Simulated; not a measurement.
## Single-point calculation of Li₂Si₁₆N₂₄

The run: single-point calculation of Li₂Si₁₆N₂₄ (defect cell, 42 atoms in the cell). Method and program: DFT, HSE06, PAW, plane waves (unnamed code).

Figures and captions count atoms from 1; the log counts them from 0 in places.

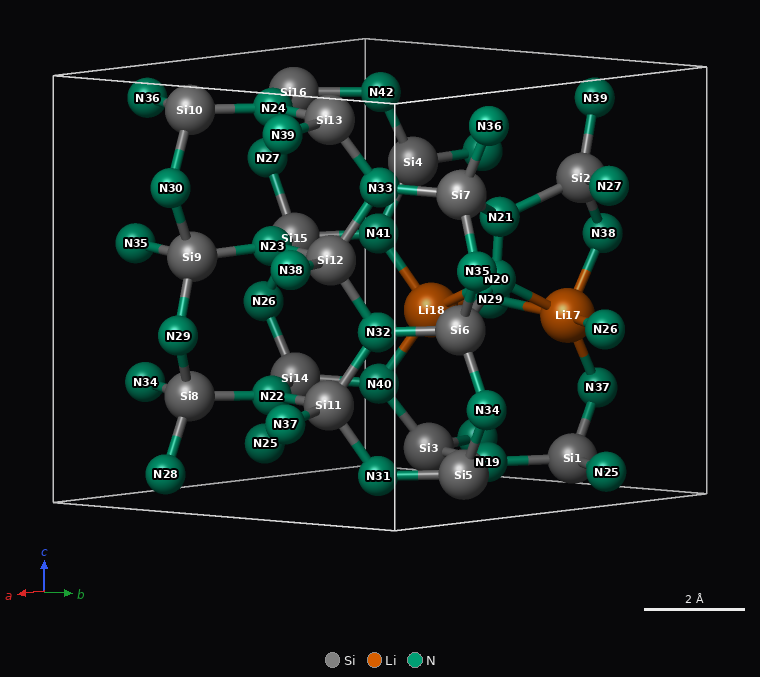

Fig. 1: The input geometry (ball-and-stick view of the cell of the calculation, seen at an oblique angle; atoms are numbered from 1 in the order of the input). An atom can appear more than once, as a periodic image.

**The input**
```yaml
crystal:
  lattice:
    - [7.624715, 0.000000, 0.000000]
    - [-3.812357, 6.603197, 0.000000]
    - [0.000000, 0.000000, 8.731299]
  atoms:
    - { symbol: Si, position: [0.166271, 0.758808, 0.081235] }
    - { symbol: Si, position: [0.151701, 0.771553, 0.738023] }
    - { symbol: Si, position: [0.228528, 0.395112, 0.087484] }
    - { symbol: Si, position: [0.194120, 0.317296, 0.749376] }
    - { symbol: Si, position: [0.588731, 0.826142, 0.084637] }
    - { symbol: Si, position: [0.629321, 0.853638, 0.427614] }
    - { symbol: Si, position: [0.630969, 0.858109, 0.745484] }
    - { symbol: Si, position: [0.828387, 0.242714, 0.250538] }
    - { symbol: Si, position: [0.845530, 0.265850, 0.579894] }
    - { symbol: Si, position: [0.827576, 0.243001, 0.920956] }
    - { symbol: Si, position: [0.757885, 0.586073, 0.245568] }
    - { symbol: Si, position: [0.752221, 0.586965, 0.584864] }
    - { symbol: Si, position: [0.767020, 0.596795, 0.915967] }
    - { symbol: Si, position: [0.399899, 0.160639, 0.251374] }
    - { symbol: Si, position: [0.404725, 0.163626, 0.579362] }
    - { symbol: Si, position: [0.409004, 0.164159, 0.921245] }
    - { symbol: Li, position: [0.145373, 0.725271, 0.412330] }
    - { symbol: Li, position: [0.254673, 0.425916, 0.414640] }
    - { symbol: N, position: [0.328948, 0.658153, 0.080216] }
    - { symbol: N, position: [0.374319, 0.724449, 0.517175] }
    - { symbol: N, position: [0.370871, 0.732515, 0.663342] }
    - { symbol: N, position: [0.658731, 0.327731, 0.242746] }
    - { symbol: N, position: [0.661060, 0.330563, 0.593451] }
    - { symbol: N, position: [0.665754, 0.337412, 0.918118] }
    - { symbol: N, position: [0.340411, 0.016833, 0.082381] }
    - { symbol: N, position: [0.352828, 0.024657, 0.417280] }
    - { symbol: N, position: [0.338283, 0.023039, 0.752263] }
    - { symbol: N, position: [0.969579, 0.300942, 0.083410] }
    - { symbol: N, position: [0.971447, 0.339418, 0.411071] }
    - { symbol: N, position: [0.977685, 0.323177, 0.756128] }
    - { symbol: N, position: [0.689259, 0.667306, 0.079558] }
    - { symbol: N, position: [0.678963, 0.657132, 0.414255] }
    - { symbol: N, position: [0.678452, 0.662362, 0.753868] }
    - { symbol: N, position: [0.674419, 0.971746, 0.252439] }
    - { symbol: N, position: [0.741165, 0.004454, 0.585303] }
    - { symbol: N, position: [0.673660, 0.977521, 0.918538] }
    - { symbol: N, position: [0.008360, 0.687233, 0.229254] }
    - { symbol: N, position: [0.001384, 0.696326, 0.590610] }
    - { symbol: N, position: [0.029786, 0.699067, 0.910772] }
    - { symbol: N, position: [0.300557, 0.314419, 0.238672] }
    - { symbol: N, position: [0.289339, 0.302873, 0.588739] }
    - { symbol: N, position: [0.285675, 0.306357, 0.919796] }
  symmetry: { detect: false }
kpoints:
  mp_grid: { grid: [1, 1, 1], shift: [0.25, 0.25, 0.25] }
hamiltonian:
  xc: hse06
scf:
  occupations: { method: fermi_dirac, width: 0.01 }
output:
  forces: true
  eigenvalues: true
  populations: true
  eigenstates: { kpoints: [[0.25, 0.25, 0.25]], e_range: [-6.0, 6.0], localisation: true }
```

Run as:
```bash
dft run in.yaml --threads 4 --pin off --max-ram 58900MiB --runs-dir r --events-out ev --progress --plain --backend cuda --devices 0, --max-vram 37GiB
```

**The program's output**
```
Pseudopotentials: kind: paw
Functional definition: HSE06
  parameter a = 0.25
  parameter omega = 0.11/bohr
  exchange = pbe_x - a*pbe_x_sr(omega) + a*exact_x_sr(omega)
  correlation = pbe_c
Crystal: 42 atoms, lattice volume = 439.599 Å³
Basis set: ecut = 420 eV, 8663 PW (Γ), exchange–correlation on 108×108×120 points (8 copies of the dense FFT grid, shifted against one another)
Bands: 137, of which v1, the nominal top of the filled ones, is band 95 counted from 1 (94 counted from 0)
Symmetry: 1 space group operations
k-points: 1
Non-local potential: Si, projectors of the file, l = 0: 2, l = 1: 2, l = 2: 2
Non-local potential: Li, projectors of the file, l = 0: 3, l = 1: 2, l = 2: 1
Non-local potential: N, projectors of the file, l = 0: 2, l = 1: 2, l = 2: 1
PAW form: soft (Blöchl's): semilocal exchange-correlation on the pseudo side does not see the compensation charge
PAW frozen core: Si, regenerated for the run's functional, and the local potential with it (the file was generated under x = pbe(κ = 0.804, μ = 0.2195149727645171), c = pbe(β = 0.06672455060314922))
PAW frozen core: N, regenerated for the run's functional, and the local potential with it (the file was generated under x = pbe(κ = 0.804, μ = 0.2195149727645171), c = pbe(β = 0.06672455060314922))
PAW one-centre angular grid: Si, 110 points (default); XC on 64 Gauss nodes
PAW one-centre angular grid: Li, 110 points (default); XC on 96 Gauss nodes
PAW one-centre angular grid: N, 110 points (default); XC on 64 Gauss nodes
Initial density: superposition of atomic densities (neutral atoms: chi_scale 0, normalization atom), corrected by the library's trained network
Initial wavefunctions: pseudopotential atomic-orbital guess
Functional: x = pbe(κ = 0.804, μ = 0.2195149727645171), c = pbe(β = 0.06672455060314922), warm-up for x = pbe(κ = 0.804, μ = 0.2195149727645171) + 0.25 (exact − pbe) at short range (hse, ω = 0.20786987370883472 Å⁻¹), c = pbe(β = 0.06672455060314922); HSE06 as pw.x's `hse` composes it (authors' and Libxc's form: `xc: wpbeh`)
SCF iter   1: F=—  HF=-19830.246851 eV  |F-HF|=—  |Δ(HF+E_count)|=         —  Δρ=1.53e-2  dr2=1.43e0  ethr=1.77e-3  ⟨swp⟩=13.0  Hψ=773  notcnv=0
preconditioner: auto → none  [insulator: Δε(μ)=0.410 eV  Ē_g=13.934 eV  σ=0.010 eV  W_gap=1.00  n_scr=96 (ndim 8)  ℏωp=24.2 eV  f_vac=0.031  D(μ)=0.00/eV (n_scr^D=0)]
SCF iter   2: F=—  HF=-19831.233146 eV  |F-HF|=—  |Δ(HF+E_count)|=   9.86e-1  Δρ=3.56e-2  dr2=9.94e0  ethr=7.52e-4  ⟨swp⟩=7.0  Hψ=443  notcnv=0  recentre
SCF iter   3: F=—  HF=-19830.128610 eV  |F-HF|=—  |Δ(HF+E_count)|=    1.10e0  Δρ=1.19e-2  dr2=9.04e-1  ethr=7.52e-4  ⟨swp⟩=7.0  Hψ=416  notcnv=0
SCF iter   4: F=—  HF=-19830.050446 eV  |F-HF|=—  |Δ(HF+E_count)|=   7.82e-2  Δρ=5.86e-3  dr2=1.46e-1  ethr=4.76e-4  ⟨swp⟩=3.0  Hψ=279  notcnv=0
SCF iter   5: F=—  HF=-19830.040357 eV  |F-HF|=—  |Δ(HF+E_count)|=   1.01e-2  Δρ=4.23e-3  dr2=6.09e-2  ethr=7.68e-5  ⟨swp⟩=5.0  Hψ=316  notcnv=0
SCF iter   6: F=—  HF=-19830.036306 eV  |F-HF|=—  |Δ(HF+E_count)|=   4.05e-3  Δρ=2.48e-3  dr2=2.13e-2  ethr=3.21e-5  ⟨swp⟩=5.0  Hψ=289  notcnv=0
SCF iter   7: F=—  HF=-19830.037089 eV  |F-HF|=—  |Δ(HF+E_count)|=   7.83e-4  Δρ=2.21e-3  dr2=3.26e-2  ethr=1.12e-5  ⟨swp⟩=8.0  Hψ=341  notcnv=0  defer=1
SCF iter   8: F=—  HF=-19830.035015 eV  |F-HF|=—  |Δ(HF+E_count)|=   2.07e-3  Δρ=1.10e-3  dr2=7.51e-3  ethr=1.12e-5  ⟨swp⟩=2.0  Hψ=260  notcnv=0
SCF iter   9: F=—  HF=-19830.034693 eV  |F-HF|=—  |Δ(HF+E_count)|=   3.21e-4  Δρ=4.52e-4  dr2=1.28e-3  ethr=3.95e-6  ⟨swp⟩=6.0  Hψ=329  notcnv=0
SCF iter  10: F=—  HF=-19830.034630 eV  |F-HF|=—  |Δ(HF+E_count)|=   6.33e-5  Δρ=2.11e-4  dr2=2.31e-4  ethr=6.72e-7  ⟨swp⟩=3.0  Hψ=234  notcnv=0
SCF iter  11: F=—  HF=-19830.034637 eV  |F-HF|=—  |Δ(HF+E_count)|=   6.58e-6  Δρ=1.04e-4  dr2=4.17e-5  ethr=1.21e-7  ⟨swp⟩=3.0  Hψ=236  notcnv=0
SCF iter  12: F=—  HF=-19830.034643 eV  |F-HF|=—  |Δ(HF+E_count)|=   6.32e-6  Δρ=6.62e-5  dr2=2.54e-5  ethr=2.19e-8  ⟨swp⟩=3.0  Hψ=233  notcnv=0
SCF iter  13: F=—  HF=-19830.034645 eV  |F-HF|=—  |Δ(HF+E_count)|=   2.17e-6  Δρ=4.41e-5  dr2=1.24e-5  ethr=1.34e-8  ⟨swp⟩=2.0  Hψ=232  notcnv=0
SCF iter  14: F=-19830.034645 eV  HF=-19830.034645 eV  |F-HF|=3.76e-7  |Δ(HF+E_count)|=   8.41e-8  Δρ=2.04e-5  dr2=1.54e-6  ethr=6.51e-9  ⟨swp⟩=2.0  Hψ=232  notcnv=0
SCF 1 stopped early in 14 iterations: F = -19830.034645 eV  dr2 = 1.54e-6
  greatest PAW one-centre occupation: 1.000 electrons in one spin orbital (limit 2), on the Li atom at site 16 (counted from 0), in its partial waves of l = 0
Initial density: handed on by an earlier stage of this run
Initial wavefunctions: those handed on with the density
Functional: x = pbe(κ = 0.804, μ = 0.2195149727645171) + 0.25 (exact − pbe) at short range (hse, ω = 0.20786987370883472 Å⁻¹), c = pbe(β = 0.06672455060314922); HSE06 as pw.x's `hse` composes it (authors' and Libxc's form: `xc: wpbeh`)
Exchange kernel: α = 0.2500, screened, ω = 0.2079 Å⁻¹, Wigner–Seitz truncation, v(0) = 745.9571 eV·Å³, q-mesh 1×1×1, nearest image of the exchange supercell L = 7.62 Å, pair-density grid 36×36×45, without the augmentation charges, whose exchange is taken in its separable form (sized by the pseudopotential files, 45×45×60 at the most)
Frozen-core exchange: fock
SCF iter   1: F=—  HF=-19836.977680 eV  |F-HF|=—  |Δ(HF+E_count)|=         —  Δρ=8.44e-3  dr2=2.70e-1  ethr=8.10e-9  ⟨swp⟩=18.0  Hψ=1098  notcnv=0
preconditioner: auto → none  [insulator: Δε(μ)=0.769 eV  Ē_g=16.044 eV  σ=0.010 eV  W_gap=1.00  n_scr=96 (ndim 8)  ℏωp=24.2 eV  f_vac=0.031  D(μ)=0.00/eV (n_scr^D=0)]
SCF iter   2: F=—  HF=-19836.980740 eV  |F-HF|=—  |Δ(HF+E_count)|=   3.06e-3  Δρ=9.54e-3  dr2=6.83e-1  ethr=8.10e-9  ⟨swp⟩=8.0  Hψ=760  notcnv=0  recentre
SCF iter   3: F=—  HF=-19836.935876 eV  |F-HF|=—  |Δ(HF+E_count)|=   4.49e-2  Δρ=6.65e-3  dr2=2.65e-1  ethr=8.10e-9  ⟨swp⟩=7.0  Hψ=743  notcnv=0
SCF iter   4: F=—  HF=-19836.898338 eV  |F-HF|=—  |Δ(HF+E_count)|=   3.75e-2  Δρ=2.20e-3  dr2=3.33e-2  ethr=8.10e-9  ⟨swp⟩=6.0  Hψ=691  notcnv=0
SCF iter   8: F=—  HF=-19836.974577 eV  |F-HF|=—  |Δ(HF+E_count)|=   8.63e-4  Δρ=7.24e-4  dr2=3.18e-3  ethr=8.10e-9  ⟨swp⟩=6.0  Hψ=523  notcnv=0
SCF iter   9: F=—  HF=-19836.974229 eV  |F-HF|=—  |Δ(HF+E_count)|=   3.49e-4  Δρ=3.57e-4  dr2=7.34e-4  ethr=8.10e-9  ⟨swp⟩=6.0  Hψ=427  notcnv=0
SCF iter  10: F=—  HF=-19836.974328 eV  |F-HF|=—  |Δ(HF+E_count)|=   9.93e-5  Δρ=2.39e-4  dr2=6.37e-4  ethr=8.10e-9  ⟨swp⟩=6.0  Hψ=364  notcnv=0
SCF iter  11: F=—  HF=-19836.974583 eV  |F-HF|=—  |Δ(HF+E_count)|=   2.55e-4  Δρ=4.43e-4  dr2=1.88e-3  ethr=8.10e-9  ⟨swp⟩=6.0  Hψ=413  notcnv=0  recentre
SCF iter  12: F=—  HF=-19836.974434 eV  |F-HF|=—  |Δ(HF+E_count)|=   1.48e-4  Δρ=9.69e-5  dr2=4.34e-5  ethr=8.10e-9  ⟨swp⟩=4.0  Hψ=379  notcnv=0
SCF iter  13: F=-19836.974407 eV  HF=-19836.974414 eV  |F-HF|=6.61e-6  |Δ(HF+E_count)|=   2.03e-5  Δρ=4.66e-5  dr2=3.21e-5  ethr=8.10e-9  ⟨swp⟩=6.0  Hψ=288  notcnv=0
SCF 2 stopped early in 13 iterations: F = -19836.974407 eV  dr2 = 3.21e-5
  Residual-converged pass: ⟨swp⟩=4.0  Hψ=340  notcnv=0  max |occ|·‖R‖ = 6.1e-6 eV (tolerance 6.7e-6 eV)  dr2=3.21e-5  dr2_onsite=2.58e-7  max |Δocc| = 1.7e-22
hybrid outer 1: dexx = +9.162e-2 eV, tail = 1.04e-4 eV
SCF iter   1: F=—  HF=-19836.973665 eV  |F-HF|=—  |Δ(HF+E_count)|=         —  Δρ=6.77e-5  dr2=3.56e-5  ethr=2.73e-7  ⟨swp⟩=8.0  Hψ=334  notcnv=0
preconditioner: auto → none  [insulator: Δε(μ)=0.746 eV  Ē_g=16.049 eV  σ=0.010 eV  W_gap=1.00  n_scr=96 (ndim 8)  ℏωp=24.2 eV  f_vac=0.032  D(μ)=0.00/eV (n_scr^D=0)]
SCF iter   2: F=—  HF=-19836.973670 eV  |F-HF|=—  |Δ(HF+E_count)|=   5.15e-6  Δρ=8.79e-5  dr2=7.54e-5  ethr=1.55e-8  ⟨swp⟩=5.0  Hψ=291  notcnv=0  defer=2
iter 3 solved again at ethr=3.76e-10 eV; its pass at ethr=1.55e-8 eV (dr2=7.14e-7 eV) is discarded
SCF iter   3: F=—  HF=-19836.973664 eV  |F-HF|=—  |Δ(HF+E_count)|=   6.31e-6  Δρ=1.72e-5  dr2=9.77e-7  ethr=3.76e-10  ⟨swp⟩=6.0  Hψ=537  notcnv=0
SCF iter   4: F=—  HF=-19836.973664 eV  |F-HF|=—  |Δ(HF+E_count)|=   2.22e-7  Δρ=1.09e-5  dr2=1.01e-6  ethr=3.76e-10  ⟨swp⟩=8.0  Hψ=308  notcnv=0
SCF iter   5: F=—  HF=-19836.973664 eV  |F-HF|=—  |Δ(HF+E_count)|=   1.22e-7  Δρ=1.12e-5  dr2=9.57e-7  ethr=3.76e-10  ⟨swp⟩=5.0  Hψ=259  notcnv=0  defer=2
SCF iter   6: F=—  HF=-19836.973664 eV  |F-HF|=—  |Δ(HF+E_count)|=   7.36e-9  Δρ=3.20e-6  dr2=9.43e-8  ethr=3.76e-10  ⟨swp⟩=5.0  Hψ=241  notcnv=0  defer=2
SCF iter   7: F=-19836.973664 eV  HF=-19836.973664 eV  |F-HF|=1.33e-8  |Δ(HF+E_count)|=   1.24e-8  Δρ=1.79e-6  dr2=1.74e-8  ethr=4.45e-11  ⟨swp⟩=7.0  Hψ=329  notcnv=0  defer=2
SCF 3 converged in 7 iterations: F = -19836.973664 eV  dr2 = 1.74e-8
  Residual-converged pass: ⟨swp⟩=3.0  Hψ=291  notcnv=0  max |occ|·‖R‖ = 1.4e-6 eV (tolerance 2.0e-6 eV)  dr2=1.77e-8  dr2_onsite=3.76e-10  max |Δocc| = 3.3e-26
hybrid outer 2: dexx = +4.599e-6 eV, tail = 4.12e-8 eV, Δε = 1.43e-3 eV (about 4.25e-5 eV left of the loop's levels), ΔF = 7.12e-3 eV/Å (tail 5.15e-4)
WARN: the filled states extend beyond the cell (their overlap across the Brillouin zone is 0.122, against 0 in a metal and nearly 1 for localised states). With one k-point a hybrid's gap, moments and forces can then be wrong. Use a denser k-mesh, or a larger cell for a defect
NSCF: frozen V_eff on 1 k-points
hybrid SCF converged: 2 outer / 20 inner (+14 warm-up), last move |dexx| = 4.60e-6 eV, tail = 4.12e-8 eV
Stability not checked: this state was not tested for a lower state beside it, because the functional holds exact exchange (a hybrid, or Hartree-Fock), whose exchange loop this test does not read (fock_operator; see scf.lower_state_search)
Free energy (F): -19836.973664 eV
Harris-Foulkes:  -19836.973664 eV  (|F-HF|=1.33e-8)
Internal energy: -19836.973664 eV  (E = F + TS)
E sigma→0 (E₀):  -19836.973664 eV
Fermi energy:    6.745785 eV
--- Per-component energies (eV) ---
  E_band       = -367.004200
  E_kinetic    = 4004.169466
  E_local      = -6797.235737  (includes V_loc(G=0)·N_el)
  E_nonlocal   = 1394.403523
  E_hartree    = 2262.532768
  E_xc         = -1929.580906
  E_vxc        = -2136.496696  (∫ρ·V_xc dr)
  E_exx        = -454.559074  (= α·E_x^exact, valence–valence)
  E_paw        = -11322.329054  (= ΣΔE_a)
  E_vpaw       = -447.795755  (= ΣTr[D̂ρ^β])
  E_aug_tail   = 0.002452  (compensation charges beyond the density's cutoff)
  E_ewald      = -6992.899723
  E_core_change = -1.477381  (= ΣΔE_core)
  E_smearing   = -0.000000  (= −TS)
  E_closure    = 0.000001  (closes the sum)
  Σ components = -19836.973664   (vs F -19836.973664, Δ=0.00e0)
--- Forces (eV/Å), atoms counted from 1 ---
  atom   1  Si     0.02961322     0.06012467    -0.02121803
  atom   2  Si    -0.36566930     0.16041651    -0.15198858
  atom   3  Si    -0.05707201    -0.02611417    -0.09041243
  atom   4  Si     0.10348611    -0.19762954    -0.08677015
  atom   5  Si     0.12462846    -0.13546289     0.00124688
  atom   6  Si     0.41309907     0.03281687    -0.07586626
  atom   7  Si     0.28446747    -0.03065810    -0.01321017
  atom   8  Si    -0.07128688    -0.05637446    -0.20372570
  atom   9  Si    -0.22370698    -0.07261406     0.21977226
  atom  10  Si    -0.11944578     0.02996984     0.03180126
  atom  11  Si    -0.04177560     0.11889302    -0.01235296
  atom  12  Si     0.14393151     0.05350115     0.01815264
  atom  13  Si    -0.09933600    -0.07395389     0.00020068
  atom  14  Si     0.03781221    -0.02126288     0.06662526
  atom  15  Si    -0.05130868     0.08728433     0.04402137
  atom  16  Si     0.02315623     0.01856856    -0.07145009
  atom  17  Li    -0.08753916     0.09129344     0.03651485
  atom  18  Li     0.04982402    -0.10976394     0.00015973
  atom  19  N      0.00373629     0.04453325     0.02172025
  atom  20  N      0.02265623     0.02999473     1.20930983
  atom  21  N      0.11860079     0.10719639    -1.10026735
  atom  22  N      0.04997276    -0.01013424     0.11090969
  atom  23  N      0.11469253     0.00358678    -0.12932864
  atom  24  N      0.06933591    -0.05455355     0.02177794
  atom  25  N     -0.11455651     0.04755161     0.01033535
  atom  26  N     -0.06290372     0.32800740    -0.09659882
  atom  27  N     -0.08310058    -0.04658354     0.02579033
  atom  28  N     -0.04004105    -0.05279410     0.03997486
  atom  29  N     -0.13129542    -0.10076695    -0.12771655
  atom  30  N      0.24033773    -0.13405853    -0.05349283
  atom  31  N      0.05817727     0.02828424     0.01617160
  atom  32  N     -0.02320941     0.11853935     0.01920945
  atom  33  N     -0.01657830     0.16349315     0.01785442
  atom  34  N     -0.01286406    -0.01524069     0.15118923
  atom  35  N     -0.17897357    -0.10991982    -0.05755221
  atom  36  N      0.01008363    -0.07985688    -0.14039303
  atom  37  N      0.00182642    -0.09980049    -0.09108833
  atom  38  N      0.04672806    -0.04739981     0.31232116
  atom  39  N      0.07466343     0.04739671    -0.03443122
  atom  40  N      0.00231759    -0.03972307    -0.09898106
  atom  41  N     -0.11873220    -0.05517871     0.39763711
  atom  42  N     -0.12356829    -0.00147457    -0.11584956
  max |Σ_I F_I| component: 1.83e-4 eV/Å
--- Band table (eV) ---
  k-point 0: bands = ["-38.9640", "-38.3546", "-16.4006", "-12.6784", "-12.2023", "-11.9188", "-11.7718", "-11.3026", "-11.0457", "-10.9149", "-10.7394", "-10.5391", "-10.3139", "-10.1717", "-9.9148", "-9.8283", "-9.6707", "-9.5140", "-9.4592", "-9.2683", "-8.9679", "-8.7788", "-8.5481", "-8.3963", "-8.3277", "-6.7225", "-3.7113", "-3.2231", "-2.9454", "-2.8022", "-2.5414", "-2.3192", "-2.1019", "-1.9605", "-1.8081", "-1.6042", "-1.2554", "-1.0123", "-0.7439", "-0.5978", "-0.4682", "-0.3818", "-0.2149", "-0.0097", "0.1496", "0.2745", "0.3653", "0.5434", "0.7758", "0.9972", "1.0775", "1.2084", "1.3056", "1.3810", "1.5344", "1.6002", "1.6947", "1.8651", "1.9736", "2.0656", "2.2381", "2.3370", "2.4332", "2.5706", "2.7404", "2.8397", "2.9348", "3.0249", "3.2108", "3.3349", "3.4435", "3.5393", "3.7799", "3.9665", "4.0163", "4.1817", "4.2844", "4.3819", "4.5947", "4.6684", "4.7546", "4.8779", "4.9713", "5.1841", "5.2544", "5.3954", "5.4645", "5.4988", "5.6429", "5.8174", "5.8653", "6.0741", "6.1514", "6.2568", "6.3721", "7.1195", "8.7898", "12.1335", "12.3732", "12.8815", "13.0782", "13.2867", "13.5254", "13.6097", "13.7930", "13.9031", "14.0978", "14.1979", "14.2287", "14.3328", "14.5238", "14.6529", "14.7529", "14.8467", "14.9714", "15.1213", "15.2874", "15.4273", "15.5367", "15.6581", "15.7310", "15.8268", "15.9291", "16.0398", "16.2268", "16.3241", "16.4493", "16.6844", "16.7563", "16.8230", "16.9558", "17.0889", "17.2767", "17.3432", "17.3953", "17.5499", "17.5843"]
--- Löwdin populations: 42 sites ---
  site symbol       q [e]
     0     Si      2.5327
     1     Si      2.5641
     2     Si      2.5236
     3     Si      2.5495
     4     Si      2.5079
     5     Si      2.5337
     6     Si      2.5513
     7     Si      2.5154
     8     Si      2.5147
     9     Si      2.5033
    10     Si      2.5167
    11     Si      2.5219
    12     Si      2.5008
    13     Si      2.5301
    14     Si      2.5278
    15     Si      2.4980
    16     Li      2.2481
    17     Li      2.2456
    18      N      6.0041
    19      N      5.3315
    20      N      5.3063
    21      N      5.9802
    22      N      5.9993
    23      N      5.9870
    24      N      6.0040
    25      N      5.9313
    26      N      5.9775
    27      N      5.9988
    28      N      5.9050
    29      N      5.9643
    30      N      5.9710
    31      N      5.9611
    32      N      5.9758
    33      N      5.9615
    34      N      5.9872
    35      N      5.9849
    36      N      6.0009
    37      N      6.0846
    38      N      6.0022
    39      N      6.0013
    40      N      6.0401
    41      N      5.9875
  spilling = 0.014567 (of n_electrons = 190.000000)
```

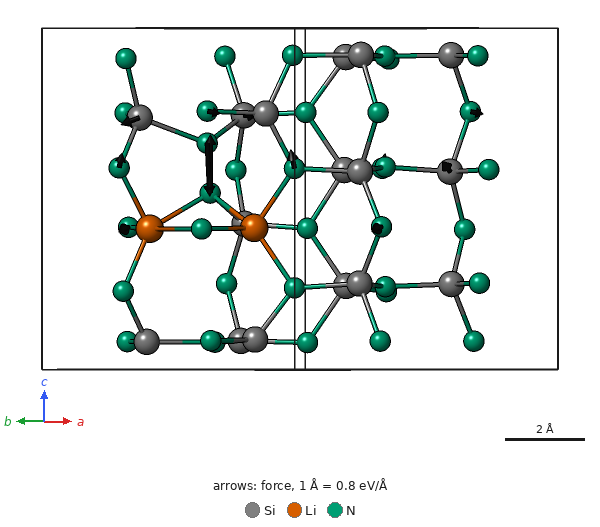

Fig. 2: Forces on the atoms as black arrows (ball-and-stick view of the cell of the calculation, seen at an oblique angle); the smallest are left out. The largest act on N20 (1.21 eV/Å); N21 (1.11 eV/Å); Si2 (0.43 eV/Å); Si6 (0.42 eV/Å), among others. Atoms are counted from 1 in the order of the input and aren't labelled in the picture. 

**Summary**

- outcome: converged
- electrons treated: 190
- free energy: −19836.9737 eV
- Fermi energy: 6.746 eV
- largest force (length of the vector): 1.210 eV/Å
- hardware: 1 × NVIDIA H100 80GB HBM3, 4 threads of AMD EPYC, 62 GiB of memory available, shared host
- wall time: 7.5 s (CPU time 13 s)
- peak memory: 1.6 GiB

Warnings of the run: the gap may close elsewhere in the zone. The k-point mesh is coarse for a cell of this size, so the results may not be converged.
